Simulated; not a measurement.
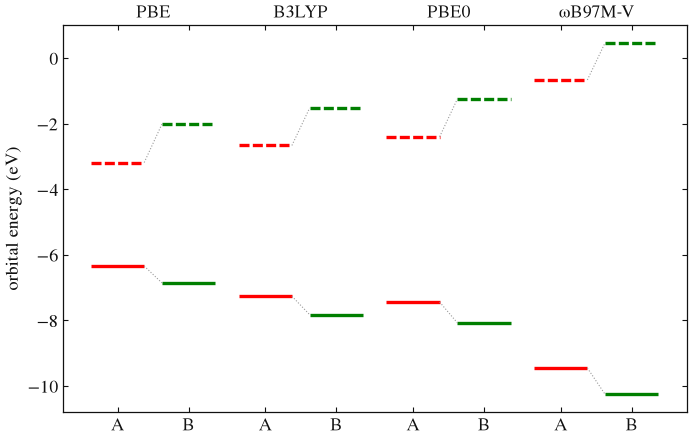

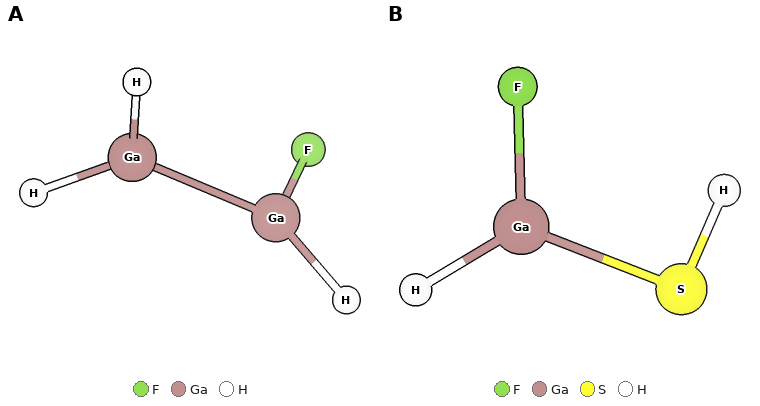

One change: A, Ga₂H₃F (SMILES [F][GaH][GaH2]), becomes B, GaH₂SF (SMILES [F][GaH][SH]). GaH₂ on Ga is replaced by SH. HOMO (solid) and LUMO (dashed) computed in def2-TZVPP at PBE0-D4/def2-TZVP geometries, both minima by their frequencies, gas phase. Empty levels above zero depend strongly on the basis.

Question: What does the change do to HOMO and LUMO?

Answer: PBE: the HOMO falls by 0.51 eV, the LUMO rises by 1.17 eV, and the separation goes from 3.16 to 4.84 eV. B3LYP: the HOMO falls by 0.56 eV, the LUMO rises by 1.14 eV, and the separation goes from 4.60 to 6.30 eV. PBE0: the HOMO falls by 0.63 eV, the LUMO rises by 1.15 eV, and the separation goes from 5.04 to 6.83 eV. ωB97M-V: the HOMO falls by 0.80 eV, the LUMO rises by 1.13 eV, and the separation goes from 8.79 to 10.72 eV.

Question: Do the functionals agree on the effect?

Answer: They agree on the direction for both levels; the HOMO shift lies between −0.80 and −0.51 eV and the LUMO shift between 1.13 and 1.17 eV, while the separations themselves differ by up to 5.9 eV between functionals.
